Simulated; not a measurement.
**2H-MoS2 bilayer (2H stacking) in a perpendicular field**

Aim: how the 2H-MoS2 bilayer (2H stacking) screens a field along its normal, and what the field does to its bands. A positive field points along +c.

Program: an electronic-structure code. Level of theory: plane-wave DFT, PBE-D3(BJ), built-in PAW. Results are calculated unless marked as measured.

### Step 1. The starting structure

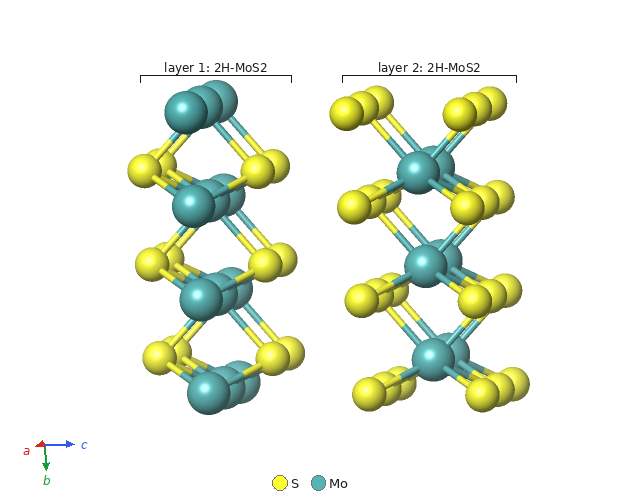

Start, viewed from the side, with the c axis across the page; sulfur yellow, molybdenum teal. 2×3×1 cells are drawn. Bonds to atoms that aren't drawn are left out. Some periodic images of atoms are drawn too.

The cell holds 6 atoms: 4 S and 2 Mo. Its edges and angles: a = 3.180 Å, b = 3.180 Å, c = 50.025 Å, α = 90.0°, β = 90.0°, γ = 120.0°. Regions: layer 1: 2H-MoS2, 3 atoms (2 S and 1 Mo); layer 2: 2H-MoS2, 3 atoms (2 S and 1 Mo). Vacuum lies along c.

### Step 2. Relaxing the slab

The starting cell is a guess, so the in-plane lattice and the atoms are relaxed first, with the slab cut off from its images along the normal.

The input, input.yaml:

```yaml
crystal:
  lattice:
    - [3.18, 0.0, 0.0]
    - [-1.59, 2.753960784, 0.0]
    - [0.0, 0.0, 50.0251954735]
  atoms:
    - { symbol: S, position: [0.3333333333, 0.6666666667, 0.4047960195] }
    - { symbol: Mo, position: [0.0, 0.0, 0.4374055646] }
    - { symbol: S, position: [0.3333333333, 0.6666666667, 0.4700151097] }
    - { symbol: S, position: [0.0, 0.0, 0.5299848903] }
    - { symbol: Mo, position: [0.3333333333, 0.6666666667, 0.5625944354] }
    - { symbol: S, position: [0.0, 0.0, 0.5952039805] }
  periodic: [true, true, false]
kpoints:
  mp_grid: { grid: [12, 12, 1] }
hamiltonian:
  xc: pbe
  dispersion: d3bj
scf:
  occupations: { method: fermi_dirac, width: 0.05 }
  convergence: { dr2_threshold: 1.0e-09 }
relax:
  f_tol: 0.004
  max_steps: 90
  cell: {}
output:
  write_potential: true
  write_density: true
  volumetric_format: npy
```

Command:

```
$ dft run input.yaml --threads 2 --pin off --max-ram 3072MiB --backend cpu --events-out ev --progress --plain --runs-dir out
```

Numbers of over 12 decimals in the logs are rounded to 6 here.

The program printed:

```text
Warning: relax.cell: scf.convergence.dr2_threshold = 1e-9 eV is looser than the 1.57383960415e-10 eV advised for a relaxation that steers and ends on the stress (1e-10 eV for each atom of the cell: 6, times the square of relax.cell.stress_2d_tol = 0.05 N/m over 19.5 Å (the atoms' height at the walk's start and 5 Å past either face), 2.561e-2 GPa, over a crystal's default 0.05). What an SCF threshold leaves in a stress goes as its square root, and in the free energy as the threshold itself, and one threshold admits the most on a small cell: [figures from the program's tests cut] Set scf.convergence.dr2_threshold to 1.57383960415e-10 eV or tighter. [rest of the remark cut]
Engine: dft, x86_64-unknown-linux-gnu
Pseudopotentials: kind: paw
Pseudopotential: S, paw, valence charge 6, recommended cutoff 420 eV (normal), S.paw
Pseudopotential: Mo, paw, valence charge 14, recommended cutoff 420 eV (normal), Mo.paw
Functional definition: PBE
  parameter kappa = 0.804
  parameter beta = 0.066725
  exchange = pbe_x(kappa = kappa, mu = beta*pi^2/3)
  correlation = pbe_c(beta = beta)
Crystal: 6 atoms, lattice volume = 438.100 Å³
Basis set: ecut = 420 eV, 8603 PW (Γ), exchange–correlation on 48×48×720 points (8 copies of the dense FFT grid, shifted against one another)
Bands: 32, of which v1, the nominal top of the filled ones, is band 26 counted from 1 (25 counted from 0)
Symmetry: 12 space group operations
Space group: P-3m1 (ITA 164), of the structure as read, at distance tolerance 7.6e-5 Å
k-points: 19 of 144
Non-local potential: S, projectors of the file, l = 0: 2, l = 1: 2, l = 2: 2
Non-local potential: Mo, projectors of the file, l = 0: 3, l = 1: 2, l = 2: 2, l = 3: 1
PAW form: soft (Blöchl's): semilocal exchange-correlation on the pseudo side does not see the compensation charge
PAW one-centre angular grid: S, 110 points (default); XC on 64 Gauss nodes
PAW one-centre angular grid: Mo, 590 points (default); XC on 64 Gauss nodes
Initial density: superposition of atomic densities (neutral atoms: chi_scale 0, normalization atom), corrected by the library's trained network
Initial wavefunctions: pseudopotential atomic-orbital guess
Functional: x = pbe(κ = 0.804, μ = 0.219515), c = pbe(β = 0.066725)
SCF iter   1: F=—  HF=-13527.582015 eV  |F-HF|=—  |Δ(HF+E_count)|=         —  Δρ=2.92e-3  dr2=1.07e-1  ethr=1.77e-3  ⟨swp⟩=15.5  Hψ=4788  notcnv=0
preconditioner: auto → Resta (q_TF=auto, 1.913 Å⁻¹)  ε∞=3.0  [insulator: Δε(μ)=1.252 eV  Ē_g=7.455 eV  σ=0.050 eV  W_gap=1.00  n_scr=30 (ndim 8)  ℏωp=10.6 eV  f_vac=0.734  D(μ)=0.00/eV (n_scr^D=0)  ε∞_Penn≈3.0  vacuum switching on, ρ_ref=4.0e-3 e/Å³]
SCF iter   2: F=—  HF=-13527.599012 eV  |F-HF|=—  |Δ(HF+E_count)|=   1.70e-2  Δρ=2.50e-3  dr2=1.76e-1  ethr=2.07e-4  ⟨swp⟩=4.4  Hψ=1394  notcnv=0  defer=3
SCF iter   3: F=—  HF=-13527.585054 eV  |F-HF|=—  |Δ(HF+E_count)|=   1.40e-2  Δρ=1.40e-3  dr2=2.22e-3  ethr=2.07e-4  ⟨swp⟩=2.8  Hψ=987  notcnv=0  defer=3
SCF iter   4: F=—  HF=-13527.590389 eV  |F-HF|=—  |Δ(HF+E_count)|=   5.33e-3  Δρ=4.81e-4  dr2=2.82e-3  ethr=4.27e-6  ⟨swp⟩=3.2  Hψ=1427  notcnv=0  defer=3
SCF iter   5: F=—  HF=-13527.590050 eV  |F-HF|=—  |Δ(HF+E_count)|=   3.39e-4  Δρ=1.30e-4  dr2=2.30e-4  ethr=4.27e-6  ⟨swp⟩=2.9  Hψ=966  notcnv=0  defer=3
SCF iter   6: F=—  HF=-13527.590038 eV  |F-HF|=—  |Δ(HF+E_count)|=   1.25e-5  Δρ=5.35e-5  dr2=1.71e-5  ethr=4.42e-7  ⟨swp⟩=3.2  Hψ=1272  notcnv=0  defer=3
SCF iter   7: F=—  HF=-13527.590047 eV  |F-HF|=—  |Δ(HF+E_count)|=   9.67e-6  Δρ=1.50e-5  dr2=3.19e-6  ethr=3.29e-8  ⟨swp⟩=3.2  Hψ=1342  notcnv=0  defer=3
SCF iter   8: F=—  HF=-13527.589912 eV  |F-HF|=—  |Δ(HF+E_count)|=   1.36e-4  Δρ=6.89e-6  dr2=6.04e-7  ethr=6.13e-9  ⟨swp⟩=2.8  Hψ=1224  notcnv=0  defer=3
SCF iter   9: F=—  HF=-13527.589912 eV  |F-HF|=—  |Δ(HF+E_count)|=   6.89e-8  Δρ=1.77e-6  dr2=3.89e-8  ethr=1.16e-9  ⟨swp⟩=2.6  Hψ=1153  notcnv=0  defer=3
SCF iter  10: F=-13527.589912 eV  HF=-13527.589912 eV  |F-HF|=1.82e-10  |Δ(HF+E_count)|=   1.87e-9  Δρ=2.46e-7  dr2=4.59e-10  ethr=1.92e-12  ⟨swp⟩=11.4  Hψ=6070  notcnv=0
SCF 1 converged in 10 iterations: F = -13527.589912 eV  dr2 = 4.59e-10
  greatest PAW one-centre occupation: 0.998 electrons in one spin orbital (limit 2), on the Mo atom at site 4 (counted from 0), in its partial waves of l = 0
relax step   1: F+E_penalty+E_count = -13527.58991170 eV  Δ(F+E_penalty+E_count) = +0.000e0 eV  max|allowed force component| = 1.253e0 eV/Å  Δτ_max = 0.0000 Å  P = -7.663 N/m  Ω = 438.100 Å³  fix = [c, alpha, beta]  reactions: c +0.000 N/m  (10 SCF iters, accepted)
Crystal: 6 atoms, lattice volume = 436.775 Å³
Basis set: ecut = 420 eV, 8567 PW (Γ), exchange–correlation on 48×48×720 points (8 copies of the dense FFT grid, shifted against one another)
Initial density: handed on by an earlier stage of this run
Initial wavefunctions: those handed on with the density
iter 1 solved again at ethr=3.46e-4 eV; its pass at ethr=3.10e-3 eV (dr2=1.80e-1 eV) is discarded
SCF iter   1: F=—  HF=-13527.765712 eV  |F-HF|=—  |Δ(HF+E_count)|=         —  Δρ=6.95e-3  dr2=2.06e-1  ethr=3.46e-4  ⟨swp⟩=2.5  Hψ=5124  notcnv=0
eigensolver tolerance schedule calibrated: the retry pair's looser diagonalisation under-reported the residual by θ = 0.13 (0.13/decade); ethr = c·dr2/N_el runs at the constant in force after the calibration composes with the one it found (an armed cap, an earlier calibration), c = 5.7e-2
preconditioner: auto → Resta (q_TF=auto, 1.914 Å⁻¹)  ε∞=2.9  [insulator: Δε(μ)=0.909 eV  Ē_g=7.828 eV  σ=0.050 eV  W_gap=1.00  n_scr=30 (ndim 8)  ℏωp=10.7 eV  f_vac=0.744  D(μ)=0.00/eV (n_scr^D=0)  ε∞_Penn≈2.9  vacuum switching on, ρ_ref=4.4e-3 e/Å³]
SCF iter   2: F=—  HF=-13527.740697 eV  |F-HF|=—  |Δ(HF+E_count)|=   2.50e-2  Δρ=3.79e-3  dr2=9.68e-2  ethr=2.25e-4  ⟨swp⟩=4.4  Hψ=1410  notcnv=0  defer=4
SCF iter   3: F=—  HF=-13527.731422 eV  |F-HF|=—  |Δ(HF+E_count)|=   9.27e-3  Δρ=2.49e-3  dr2=3.82e-2  ethr=1.06e-4  ⟨swp⟩=3.9  Hψ=1399  notcnv=0  defer=4
SCF iter   4: F=—  HF=-13527.727450 eV  |F-HF|=—  |Δ(HF+E_count)|=   3.97e-3  Δρ=7.04e-4  dr2=3.59e-3  ethr=4.18e-5  ⟨swp⟩=2.9  Hψ=1161  notcnv=0  defer=4
SCF iter   5: F=—  HF=-13527.727181 eV  |F-HF|=—  |Δ(HF+E_count)|=   2.68e-4  Δρ=2.87e-4  dr2=4.80e-4  ethr=3.92e-6  ⟨swp⟩=3.6  Hψ=1383  notcnv=0
SCF iter   6: F=—  HF=-13527.727179 eV  |F-HF|=—  |Δ(HF+E_count)|=   2.07e-6  Δρ=9.01e-5  dr2=3.58e-5  ethr=5.25e-7  ⟨swp⟩=3.3  Hψ=1218  notcnv=0
SCF iter   7: F=—  HF=-13527.727331 eV  |F-HF|=—  |Δ(HF+E_count)|=   1.51e-4  Δρ=1.60e-5  dr2=2.16e-6  ethr=3.91e-8  ⟨swp⟩=3.7  Hψ=1459  notcnv=0
[...]
SCF iter   4: F=—  HF=-13527.781398 eV  |F-HF|=—  |Δ(HF+E_count)|=   1.04e-2  Δρ=7.92e-4  dr2=4.05e-3  ethr=2.22e-4  ⟨swp⟩=3.3  Hψ=1035  notcnv=0  defer=4
SCF iter   5: F=—  HF=-13527.780919 eV  |F-HF|=—  |Δ(HF+E_count)|=   4.79e-4  Δρ=4.84e-4  dr2=1.59e-3  ethr=7.79e-6  ⟨swp⟩=3.7  Hψ=1419  notcnv=0  defer=2
SCF iter   6: F=—  HF=-13527.780801 eV  |F-HF|=—  |Δ(HF+E_count)|=   1.18e-4  Δρ=1.33e-4  dr2=1.05e-4  ethr=3.06e-6  ⟨swp⟩=3.1  Hψ=1113  notcnv=0  defer=2
SCF iter   7: F=—  HF=-13527.780806 eV  |F-HF|=—  |Δ(HF+E_count)|=   4.69e-6  Δρ=6.16e-5  dr2=1.84e-5  ethr=2.01e-7  ⟨swp⟩=3.8  Hψ=1536  notcnv=0  defer=2
SCF iter   8: F=—  HF=-13527.780756 eV  |F-HF|=—  |Δ(HF+E_count)|=   5.01e-5  Δρ=8.62e-6  dr2=4.45e-7  ethr=3.53e-8  ⟨swp⟩=3.4  Hψ=1307  notcnv=0  defer=2
SCF iter   9: F=—  HF=-13527.780622 eV  |F-HF|=—  |Δ(HF+E_count)|=   1.34e-4  Δρ=2.35e-6  dr2=3.91e-8  ethr=8.55e-10  ⟨swp⟩=4.1  Hψ=1572  notcnv=0  defer=2
SCF iter  10: F=—  HF=-13527.780622 eV  |F-HF|=—  |Δ(HF+E_count)|=  5.53e-10  Δρ=7.18e-7  dr2=3.55e-9  ethr=7.51e-11  ⟨swp⟩=3.5  Hψ=1382  notcnv=0  defer=2
SCF iter  11: F=-13527.780622 eV  HF=-13527.780622 eV  |F-HF|=2.07e-10  |Δ(HF+E_count)|=  4.18e-10  Δρ=9.84e-8  dr2=4.69e-11  ethr=1.92e-12  ⟨swp⟩=12.4  Hψ=5218  notcnv=0
SCF 3 converged in 11 iterations: F = -13527.780622 eV  dr2 = 4.69e-11
relax step   3: F+E_penalty+E_count = -13527.78062188 eV  Δ(F+E_penalty+E_count) = -5.343e-2 eV  max|allowed force component| = 2.168e-1 eV/Å  Δτ_max = 0.1803 Å  P = +0.284 N/m  Ω = 429.074 Å³  energy of the carried Pulay correction = +2.317e-4 eV  fix = [c, alpha, beta]  reactions: c +0.000 N/m  (11 SCF iters, accepted)
[...]
relax step   4: F+E_penalty+E_count = -13527.79855539 eV  Δ(F+E_penalty+E_count) = -1.793e-2 eV  max|allowed force component| = 3.001e-2 eV/Å  Δτ_max = 0.1464 Å  P = -0.105 N/m  Ω = 430.210 Å³  energy of the carried Pulay correction = +2.023e-4 eV  fix = [c, alpha, beta]  reactions: c -0.000 N/m  (11 SCF iters, accepted)
[...]
relax step   5: F+E_penalty+E_count = -13527.79977476 eV  Δ(F+E_penalty+E_count) = -1.219e-3 eV  max|allowed force component| = 5.765e-3 eV/Å  Δτ_max = 0.0306 Å  P = +0.011 N/m  Ω = 430.291 Å³  energy of the carried Pulay correction = +2.002e-4 eV  fix = [c, alpha, beta]  reactions: c +0.000 N/m  (10 SCF iters, accepted)
[...]
relax step   6: F+E_penalty+E_count = -13527.79981016 eV  Δ(F+E_penalty+E_count) = -3.541e-5 eV  max|allowed force component| = 6.494e-4 eV/Å  Δτ_max = 0.0055 Å  P = -0.011 N/m  Ω = 430.358 Å³  energy of the carried Pulay correction = +1.984e-4 eV  fix = [c, alpha, beta]  reactions: c -0.000 N/m  (9 SCF iters, accepted)
Initial wavefunctions: pseudopotential atomic-orbital guess (no wavefunctions were taken with the density)
iter 1 solved again at ethr=7.63e-8 eV; its pass at ethr=3.10e-3 eV (dr2=3.97e-5 eV) is discarded
SCF iter   1: F=—  HF=-13527.799737 eV  |F-HF|=—  |Δ(HF+E_count)|=         —  Δρ=1.25e-5  dr2=1.04e-7  ethr=7.63e-8  ⟨swp⟩=6.6  Hψ=8077  notcnv=0
preconditioner: auto → Resta (q_TF=auto, 1.918 Å⁻¹)  ε∞=2.9  [insulator: Δε(μ)=1.211 eV  Ē_g=7.792 eV  σ=0.050 eV  W_gap=1.00  n_scr=30 (ndim 8)  ℏωp=10.7 eV  f_vac=0.741  D(μ)=0.00/eV (n_scr^D=0)  ε∞_Penn≈2.9  vacuum switching on, ρ_ref=4.4e-3 e/Å³]
SCF iter   2: F=—  HF=-13527.799599 eV  |F-HF|=—  |Δ(HF+E_count)|=   1.38e-4  Δρ=6.01e-6  dr2=2.56e-8  ethr=2.00e-10  ⟨swp⟩=4.1  Hψ=1895  notcnv=0
SCF iter   3: F=—  HF=-13527.799599 eV  |F-HF|=—  |Δ(HF+E_count)|=   1.99e-8  Δρ=2.04e-6  dr2=3.06e-8  ethr=4.93e-11  ⟨swp⟩=2.9  Hψ=1287  notcnv=0
SCF iter   4: F=—  HF=-13527.799599 eV  |F-HF|=—  |Δ(HF+E_count)|=   1.86e-9  Δρ=6.90e-7  dr2=2.16e-9  ethr=4.93e-11  ⟨swp⟩=2.9  Hψ=1002  notcnv=0
SCF iter   5: F=-13527.799599 eV  HF=-13527.799599 eV  |F-HF|=6.55e-11  |Δ(HF+E_count)|=  3.24e-10  Δρ=2.21e-7  dr2=2.33e-10  ethr=1.92e-12  ⟨swp⟩=14.8  Hψ=5340  notcnv=0
SCF 7 converged in 5 iterations: F = -13527.799599 eV  dr2 = 2.33e-10
relax step   7: F+E_penalty+E_count = -13527.79959944 eV  Δ(F+E_penalty+E_count) = +2.107e-4 eV  max|allowed force component| = 6.421e-4 eV/Å  Δτ_max = 0.0000 Å  P = -0.009 N/m  Ω = 430.358 Å³  fix = [c, alpha, beta]  reactions: c -0.000 N/m  stress off target by 8.79e-3 N/m on what of the cell is left free  SCF on the basis re-selected at this cell (its energy is not comparable with the rows above)  (5 SCF iters)
basis re-selected at this cell: Δ(F+E_penalty+E_count) = +2.107e-4 eV, ΔP = +0.002 N/m vs the last step (what re-selecting the basis moved, of the pressure what is left beyond the Pulay correction that the steps carried, after the strain that the cell walked since its last selection, with what the two solves' SCF thresholds leave and, on support functions, any second-order correction that the steps lacked; it is no m [...]
SCF converged after 5 iterations
Free energy (F): -13527.799599 eV
Harris-Foulkes:  -13527.799599 eV  (|F-HF|=6.55e-11)
Internal energy: -13527.799599 eV  (E = F + TS)
E sigma→0 (E₀):  -13527.799599 eV
Entropy (-TS):   -0.000000 eV (-0.000 meV/atom)
Fermi energy:    -4.866124 eV
--- Per-component energies (eV) ---
  E_band       = -1152.435197
  E_kinetic    = 1313.414302
  E_local      = -252719.191454  (includes V_loc(G=0)·N_el)
  E_nonlocal   = 398.408863
  E_hartree    = 125486.220425
  E_xc         = -757.544903
  E_vxc        = -810.724246  (∫ρ·V_xc dr)
  E_paw        = -8803.142494  (= ΣΔE_a)
  E_vpaw       = -306.785224  (= ΣTr[D̂ρ^β])
  E_aug_tail   = 0.000080  (compensation charges beyond the density's cutoff)
  E_ewald      = 121556.287589
  E_disp       = -2.252007  (pairwise vdW)
  E_smearing   = -0.000000  (= −TS)
  E_closure    = -0.000000  (closes the sum)
  Σ components = -13527.799599   (vs F -13527.799599, Δ=0.00e0)
--- Forces (eV/Å), atoms counted from 1 ---
  atom   1  S     -0.00000000     0.00000000     0.00007716
  atom   2  Mo    -0.00000000     0.00000000     0.00064214
  atom   3  S     -0.00000000     0.00000000    -0.00013667
  atom   4  S      0.00000000    -0.00000000     0.00013667
  atom   5  Mo     0.00000000    -0.00000000    -0.00064214
  atom   6  S      0.00000000    -0.00000000    -0.00007716
  max |Σ_I F_I| component: 8.10e-18 eV/Å
--- 2D stress c σ (N/m, compression-positive) ---
       -0.008789       0.000000       0.000000
       -0.000000      -0.008789      -0.000000
        0.000000      -0.000000      -0.000000
  P = ½ c Tr σ = -0.0088 N/m
--- Band table (eV; the first three rows and the last of 19) ---
  k-point 0: bands = [... 22 lower, -7.3622, -7.2075, -6.1876, -5.4246, -3.1043, -3.1043, -3.0807, -3.0807, ... 2 higher]
  k-point 1: bands = [... 22 lower, -7.2349, -6.8492, -6.2020, -5.5768, -3.2223, -3.2083, -3.1302, -3.0772, ... 2 higher]
  k-point 2: bands = [... 22 lower, -7.2089, -6.7955, -6.3404, -6.0678, -3.6765, -3.4503, -3.3217, -3.3089, ... 2 higher]
  k-point 18: bands = [... 22 lower, -8.0704, -8.0704, -5.9822, -5.8824, -4.1397, -4.1397, -3.2104, -2.6210, ... 2 higher]
  the weakly bound empty levels are not read free of the cell's end (no_gap_told)
--- Relaxed structure (6 steps of the walk, 6 accepted, 1 SCFs on fresh bases) ---
  F+E_penalty+E_count = -13527.79959944 eV   max|allowed force component| = 6.421e-4 eV/Å   (the final SCF, on the basis selected at the relaxed cell)
  cell:  # Å, volume = 430.3580 Å³
    - [3.151775, 0.0, 0]
    - [-1.575888, 2.729517, 0]
    - [0, 0, 50.0251954735]
  atoms:
    - { symbol: S, position: [0.333333, 0.666667, 0.408098] }
    - { symbol: Mo, position: [9.251858539620023e-18, -5.08852219630634e-17, 0.439434] }
    - { symbol: S, position: [0.333333, 0.666667, 0.470739] }
    - { symbol: S, position: [9.251858539620026e-18, -5.0885221963063393e-17, 0.529261] }
    - { symbol: Mo, position: [0.333333, 0.666667, 0.560566] }
    - { symbol: S, position: [9.251858539620026e-18, -5.0885221963063393e-17, 0.591902] }
```

Run time: 3.7 min. Hardware: 2 threads of Intel Xeon at 2.50GHz (Skylake/Cascade Lake), shared host; peak memory 0.77 GiB.

The steps of the relaxation:

```csv
step,energy less that of the first step (eV),largest force component (eV/Å),volume (Å³)
1,0.0000,1.2534,438.10
2,-0.1373,0.8118,436.78
3,-0.1907,0.2168,429.07
4,-0.2086,0.0300,430.21
5,-0.2099,0.0058,430.29
6,-0.2099,0.0006,430.36
7*,-0.2097,0.0006,430.36
```

Relaxation steps marked * repeat the geometry before them on a plane-wave basis chosen anew for their cell, so energy and pressure can jump there.

Forces are held to the 12 operations that the run works with; a distortion that breaks them can't arise in this run.

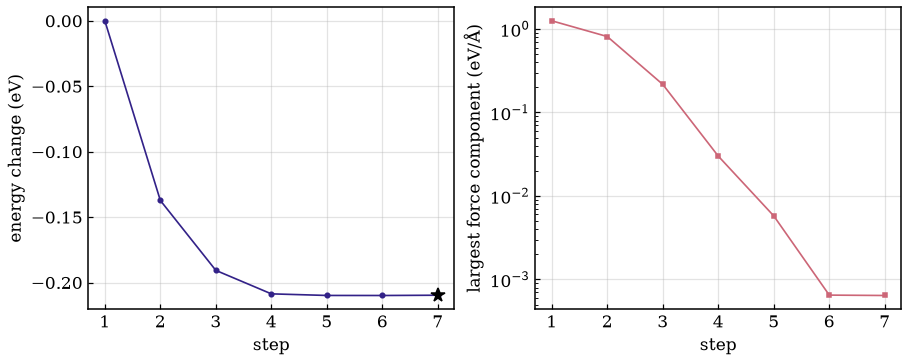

Energy and largest force along the relaxation. Stars mark steps on a basis chosen anew.

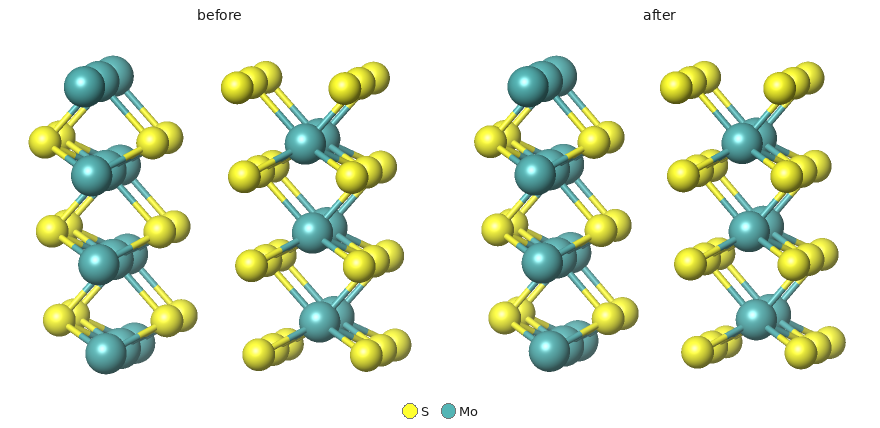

The structure before and after the relaxation, drawn at the same scale. Bonds to atoms that aren't drawn are left out.

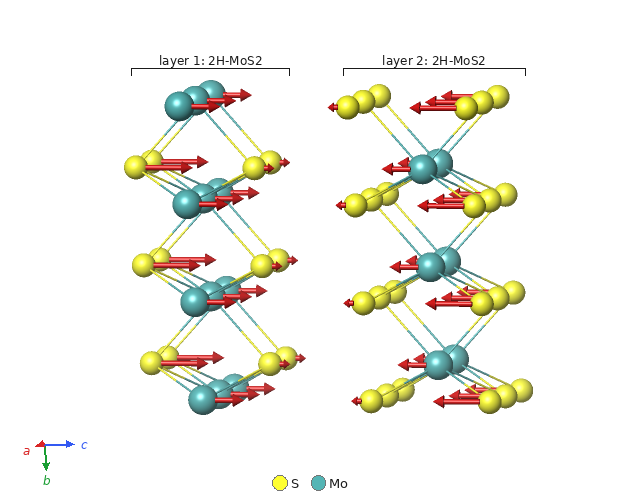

Displacements in the relaxation, exaggerated, measured against the changing cell; the longest in the cell stands for 0.17 Å. Bonds to atoms that aren't drawn are left out. 2×3×1 cells are drawn. Some periodic images of atoms are drawn too.

```csv
cell as run,before,after,change
a (Å),3.180,3.152,-0.9 %
b (Å),3.180,3.152,-0.9 %
```

The atoms that moved most (Å, along periodic axes as changes of fractional coordinates times the final cell, across vacuum about the mean position):

```csv
atom,dx,dy,dz,length
S1,0.000,0.000,0.165,0.165
S6,0.000,0.000,-0.165,0.165
Mo2,0.000,0.000,0.101,0.101
Mo5,0.000,0.000,-0.101,0.101
S4,0.000,0.000,-0.036,0.036
S3,0.000,0.000,0.036,0.036
```

The relaxed structure:

```xyz
6
Lattice="3.1518 0.0000 0.0000 -1.5759 2.7295 0.0000 0.0000 0.0000 50.0252" Properties=species:S:1:pos:R:3
S     0.0000    1.8197   20.4152
Mo    0.0000    0.0000   21.9828
S     0.0000    1.8197   23.5488
S     0.0000    0.0000   26.4764
Mo    0.0000    1.8197   28.0424
S     0.0000    0.0000   29.6100
```

The lattice constant a goes from 3.180 to 3.152 Å.

[end of part 1 of 3]

[Logs are printed without paths, hosts, clocks, repeated set-up lines and the standing remarks that a program may print on its own settings, such as how far it seeks lower states.]

[Hosts, paths, dates, database ids (printed as entryN), source tags and the programs' standing remarks are cut or masked in the printed files.]

[Maps of the electrostatic potential energy from the program leave out the sawtooth potential of an applied field or a dipole correction, so their vacuum need not be flat; planar profiles and work functions include it.]
